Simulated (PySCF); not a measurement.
## Saddle-point search of C₄H₆F₂O

C₄H₆F₂O, computed with PBE0-D3(BJ)/def2-SVP saddle search from the GFN2-xTB point and Hessian, gas phase (PySCF 2.14.0).

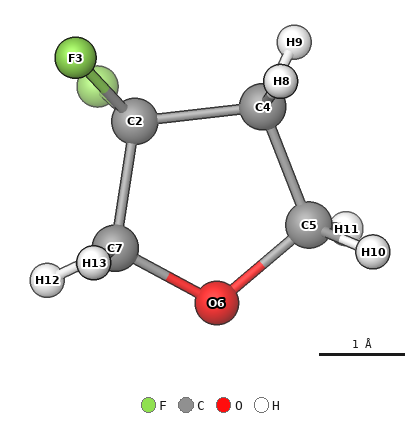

**Figure 1.** The structure as given in the input (ball-and-stick view, seen at a tilt; atoms are numbered from 1 in the order of the input).

## Input file
```
{"job": {"xc": "PBE0", "basis": "def2-SVP", "kind": "refine"}, "charge": 0, "multiplicity": 1}
F     -1.721959    -0.653008    -0.950978
C     -1.007173    -0.231472     0.127674
F     -1.932113    -0.061651     1.109259
C     -0.229988     1.046280    -0.172338
C      1.174681     0.533332    -0.504216
O      1.263059    -0.824563    -0.083644
C      0.068124    -1.244150     0.524843
H     -0.236695     1.668121     0.722535
H     -0.683844     1.594578    -0.994721
H      1.951926     1.111186     0.005955
H      1.368280     0.559296    -1.581919
H     -0.174577    -2.251141     0.177235
H      0.160278    -1.246809     1.620315
```

The first line tells a small driver script what to run in PySCF; the rest is the geometry in Å.

Machine: 1 CPU thread, shared host.

Command:
```bash
OMP_NUM_THREADS=1 python <driver script> task.json out
```

## Output
```
step      E/eV     max force
  0    -11705.43548   0.7238
  1    -11705.47893   0.1440
  2    -11705.48601   0.3164
  3    -11705.48159   0.0973
  4    -11705.48591   0.0733
  5    -11705.48636   0.2039
  6    -11705.48666   0.0278
  7    -11705.48748   0.0577
  8    -11705.48707   0.0139
```

## Trajectory as extended XYZ (Å, eV, eV/Å), 9 frames, from step=0 to step=8
```
13
Properties=species:S:1:pos:R:3:forces:R:3 step=0 energy=-11705.43548
F    -1.7220   -0.6530   -0.9510    0.4050   0.0540  -0.0470
C    -1.0072   -0.2315    0.1277   -0.3990   0.0020   0.0340
F    -1.9321   -0.0617    1.1093    0.3030   0.0020  -0.0160
C    -0.2300    1.0463   -0.1723    0.2500  -0.6770   0.0550
C     1.1747    0.5333   -0.5042   -0.1780  -0.3690   0.0990
O     1.2631   -0.8246   -0.0836   -0.3790   0.1770  -0.0030
C     0.0681   -1.2441    0.5248    0.2560   0.4090  -0.1980
H    -0.2367    1.6681    0.7225   -0.0380   0.1540   0.2620
H    -0.6838    1.5946   -0.9947   -0.2260   0.1840  -0.2060
H     1.9519    1.1112    0.0060    0.1930   0.2170   0.0410
H     1.3683    0.5593   -1.5819    0.0830   0.1040  -0.2380
H    -0.1746   -2.2511    0.1772   -0.1940  -0.2360  -0.0240
H     0.1603   -1.2468    1.6203   -0.0760  -0.0210   0.2420
13
Properties=species:S:1:pos:R:3:forces:R:3 step=1 energy=-11705.47893
F    -1.6395   -0.6578   -1.0073    0.0950   0.0390   0.1010
C    -1.0063   -0.2350    0.1196    0.0830  -0.0210  -0.0410
F    -1.9556   -0.0812    1.0696    0.0160  -0.0260  -0.0880
C    -0.2247    1.0394   -0.1513   -0.0400  -0.0720  -0.0080
C     1.1667    0.5226   -0.5208   -0.0170  -0.0250  -0.0110
O     1.2382   -0.8366   -0.1176   -0.0910   0.0170   0.0160
C     0.0689   -1.2324    0.5404   -0.0670   0.0310  -0.0530
H    -0.2175    1.6410    0.7677    0.0090  -0.0180   0.0320
H    -0.7041    1.6220   -0.9495   -0.0060   0.0100   0.0360
H     1.9615    1.1039   -0.0231    0.0120  -0.0040  -0.0110
H     1.3476    0.5716   -1.6070   -0.0070   0.0060  -0.0140
H    -0.2037   -2.2558    0.2368   -0.0010   0.0340   0.0360
H     0.1686   -1.2016    1.6425    0.0130   0.0270   0.0070
13
Properties=species:S:1:pos:R:3:forces:R:3 step=2 energy=-11705.48601
F    -1.5993   -0.6662   -1.0368    0.1010   0.0030  -0.0050
C    -1.0034   -0.2406    0.1066   -0.2200   0.0040   0.0430
F    -1.9884   -0.1007    1.0239    0.1060   0.0030  -0.0240
C    -0.2266    1.0369   -0.1398    0.0310  -0.0420   0.0120
C     1.1597    0.5164   -0.5313    0.0020  -0.1130  -0.0340
O     1.2009   -0.8698   -0.2043   -0.2470   0.0820   0.1800
C     0.0668   -1.2227    0.5474    0.1740  -0.0340  -0.0500
H    -0.2059    1.6125    0.7966   -0.0040  -0.0160  -0.0090
H    -0.7116    1.6423   -0.9163   -0.0050   0.0160   0.0050
H     1.9599    1.0592    0.0013    0.0140  -0.0230  -0.0060
H     1.3496    0.6134   -1.6129   -0.0060   0.0050   0.0290
H    -0.2201   -2.2640    0.3201    0.0480   0.1290   0.0470
H     0.2183   -1.1167    1.6455    0.0060  -0.0150  -0.1870
13
Properties=species:S:1:pos:R:3:forces:R:3 step=3 energy=-11705.48159
F    -1.6348   -0.6610   -1.0062    0.0260   0.0060   0.0110
C    -1.0065   -0.2361    0.1195    0.0940  -0.0140  -0.0210
F    -1.9559   -0.0828    1.0674   -0.0340  -0.0160  -0.0320
C    -0.2269    1.0370   -0.1533   -0.0200  -0.0190   0.0060
C     1.1657    0.5207   -0.5209    0.0000  -0.0170  -0.0140
O     1.2219   -0.8489   -0.1520   -0.0420   0.0100  -0.0140
C     0.0683   -1.2302    0.5386   -0.0410   0.0190  -0.0240
H    -0.2202    1.6399    0.7647    0.0080  -0.0100   0.0290
H    -0.7082    1.6179   -0.9511   -0.0050   0.0140   0.0200
H     1.9577    1.0858    0.0007    0.0070  -0.0090  -0.0080
H     1.3618    0.5946   -1.6031   -0.0090  -0.0030   0.0010
H    -0.2122   -2.2570    0.2579    0.0000   0.0130   0.0290
H     0.1894   -1.1800    1.6379    0.0140   0.0260   0.0180
13
Properties=species:S:1:pos:R:3:forces:R:3 step=4 energy=-11705.48591
F    -1.6232   -0.6657   -1.0156    0.0350   0.0110   0.0240
C    -1.0072   -0.2382    0.1165   -0.0150  -0.0060  -0.0190
F    -1.9671   -0.0903    1.0553    0.0070  -0.0070  -0.0340
C    -0.2292    1.0361   -0.1510   -0.0040  -0.0150  -0.0040
C     1.1633    0.5171   -0.5232    0.0190  -0.0230  -0.0040
O     1.1994   -0.8661   -0.2003   -0.0600   0.0380   0.0180
C     0.0682   -1.2256    0.5387    0.0220  -0.0120  -0.0040
H    -0.2199    1.6344    0.7701    0.0060  -0.0070   0.0210
H    -0.7123    1.6208   -0.9447   -0.0010   0.0130   0.0110
H     1.9557    1.0588    0.0248   -0.0160  -0.0290  -0.0190
H     1.3724    0.6204   -1.6003   -0.0090  -0.0010   0.0170
H    -0.2201   -2.2596    0.2955    0.0080   0.0210   0.0270
H     0.2200   -1.1420    1.6342    0.0080   0.0190  -0.0350
13
Properties=species:S:1:pos:R:3:forces:R:3 step=5 energy=-11705.48636
F    -1.6180   -0.6724   -1.0218   -0.0090  -0.0040   0.0020
C    -1.0121   -0.2413    0.1122    0.0640   0.0030   0.0120
F    -1.9742   -0.0964    1.0472   -0.0310  -0.0010  -0.0020
C    -0.2334    1.0336   -0.1524   -0.0030  -0.0010   0.0010
C     1.1607    0.5118   -0.5237    0.0630  -0.0570  -0.0370
O     1.1674   -0.8889   -0.2682   -0.1150   0.1340   0.1020
C     0.0694   -1.2208    0.5350    0.0550  -0.0590  -0.0030
H    -0.2237    1.6284    0.7714    0.0010  -0.0040   0.0000
H    -0.7155    1.6224   -0.9436    0.0030   0.0040  -0.0010
H     1.9491    1.0177    0.0675   -0.0590  -0.0710  -0.0500
H     1.3945    0.6607   -1.5917   -0.0110  -0.0230   0.0890
H    -0.2275   -2.2651    0.3452    0.0410   0.0890   0.0200
H     0.2635   -1.0896    1.6228    0.0020  -0.0110  -0.1330
13
Properties=species:S:1:pos:R:3:forces:R:3 step=6 energy=-11705.48666
F    -1.6282   -0.6681   -1.0115    0.0120  -0.0010  -0.0070
C    -1.0093   -0.2389    0.1170    0.0010  -0.0030  -0.0050
F    -1.9656   -0.0903    1.0588   -0.0030  -0.0040  -0.0150
C    -0.2318    1.0349   -0.1547   -0.0010   0.0020   0.0020
C     1.1630    0.5150   -0.5215    0.0110  -0.0090   0.0020
O     1.1857   -0.8737   -0.2275   -0.0220   0.0120  -0.0120
C     0.0691   -1.2245    0.5348    0.0040   0.0050   0.0030
H    -0.2247    1.6370    0.7641    0.0040  -0.0060   0.0120
H    -0.7140    1.6163   -0.9514    0.0000   0.0080   0.0080
H     1.9507    1.0398    0.0489   -0.0070  -0.0130  -0.0120
H     1.3879    0.6390   -1.5927   -0.0060  -0.0050   0.0110
H    -0.2224   -2.2608    0.3103    0.0030   0.0000   0.0150
H     0.2395   -1.1256    1.6256    0.0040   0.0130  -0.0020
13
Properties=species:S:1:pos:R:3:forces:R:3 step=7 energy=-11705.48748
F    -1.6308   -0.6715   -1.0108    0.0130   0.0040   0.0120
C    -1.0118   -0.2398    0.1170   -0.0090  -0.0020  -0.0130
F    -1.9671   -0.0922    1.0597    0.0030  -0.0010  -0.0110
C    -0.2347    1.0342   -0.1573    0.0020  -0.0060  -0.0020
C     1.1621    0.5122   -0.5198    0.0160  -0.0170  -0.0080
O     1.1672   -0.8851   -0.2657   -0.0340   0.0400   0.0240
C     0.0702   -1.2223    0.5312    0.0190  -0.0120  -0.0050
H    -0.2294    1.6393    0.7595    0.0020  -0.0010   0.0080
H    -0.7159    1.6127   -0.9566    0.0000   0.0040   0.0020
H     1.9455    1.0153    0.0769   -0.0170  -0.0240  -0.0140
H     1.4046    0.6615   -1.5837   -0.0040  -0.0030   0.0210
H    -0.2252   -2.2629    0.3329    0.0050   0.0130   0.0100
H     0.2653   -1.1013    1.6166    0.0020   0.0060  -0.0240
13
Properties=species:S:1:pos:R:3:forces:R:3 step=8 energy=-11705.48707
F    -1.6302   -0.6694   -1.0104    0.0070  -0.0020  -0.0100
C    -1.0104   -0.2392    0.1170    0.0030  -0.0010  -0.0010
F    -1.9653   -0.0907    1.0599   -0.0070  -0.0030  -0.0100
C    -0.2331    1.0346   -0.1562    0.0000   0.0020   0.0030
C     1.1627    0.5138   -0.5205    0.0020  -0.0030   0.0020
O     1.1780   -0.8778   -0.2427   -0.0070  -0.0010  -0.0120
C     0.0696   -1.2237    0.5329   -0.0020   0.0060   0.0040
H    -0.2270    1.6384    0.7616    0.0030  -0.0050   0.0070
H    -0.7148    1.6144   -0.9543    0.0000   0.0060   0.0060
H     1.9481    1.0293    0.0609    0.0000  -0.0060  -0.0040
H     1.3954    0.6482   -1.5883   -0.0030  -0.0020   0.0010
H    -0.2232   -2.2617    0.3189    0.0010  -0.0010   0.0110
H     0.2501   -1.1161    1.6212    0.0030   0.0110   0.0030
```

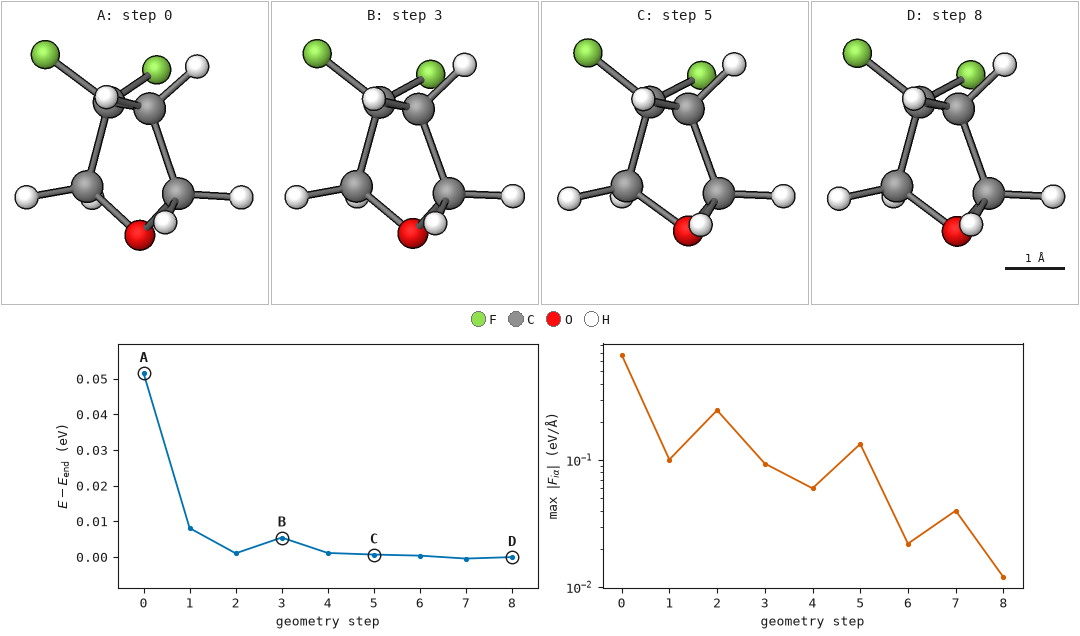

**Figure 2.** Frames of the saddle-point search (ball-and-stick view, seen at a tilt) above the curves, on which the letters mark them (steps are counted from 0).

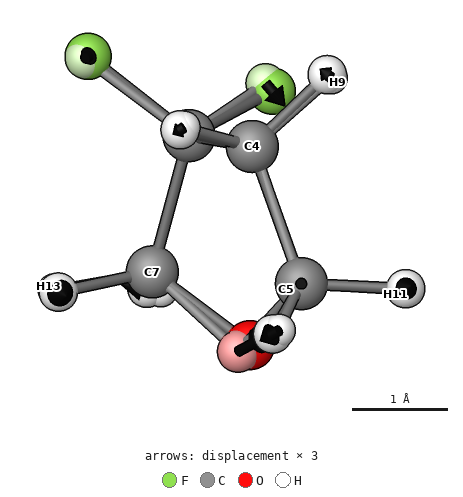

**Figure 3.** Start (faint) and end (solid) with the displacements as black arrows, magnified 3 times (ball-and-stick view, seen at a tilt). The two geometries are laid on each other by the best rigid fit. O6 moves most after the best rigid fit: 0.19 Å. By element the largest moves are O 0.19 Å, H 0.16 Å, F 0.11 Å, C 0.03 Å. Among the contacts that change: C2–F3 1.359 → 1.350 Å, C7–H13 1.099 → 1.108 Å, C4–H8 1.090 → 1.099 Å, O6–C7 1.405 → 1.396 Å. Among the angles that change: F1–C2–F3 104.7° → 107.0°, C2–C7–O6 106.7° → 104.6°. The energy falls by 0.052 eV in 8 geometry steps. Largest force component: 0.68 eV/Å at the start, 0.012 eV/Å at the end. (Atoms are counted from 1 in the order of the input.)

## Summary

```tsv
quantity	value
outcome	converged
total energy	−430.168719 hartree
wall time	2.2 min
peak memory	0.57 GiB
```

Hardware used: one thread of Arm Neoverse N1. The machine was shared with other jobs.
